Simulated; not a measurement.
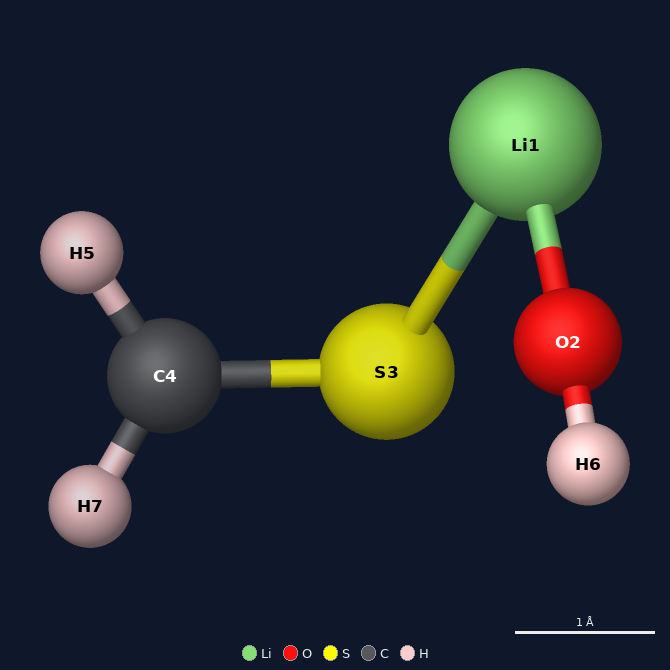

Computed geometry: PBE0-D4/def2-TZVP optimisation. No frequency run is at hand to confirm it as a minimum.

Give the bond lengths.

```json
{"bond": "Li1–O2", "length (Å)": "1.626"}
{"bond": "Li1–S3", "length (Å)": "2.350"}
{"bond": "O2–H6", "length (Å)": "0.951"}
{"bond": "S3–C4", "length (Å)": "1.607"}
{"bond": "C4–H5", "length (Å)": "1.087"}
{"bond": "C4–H7", "length (Å)": "1.088"}
```

The PBE0-D4/def2-TZVP run behind this (7 atoms in its input) took 45 s of wall time on 2 threads of Arm Neoverse V1. The host was shared, so the time is rough. The program was a development build.
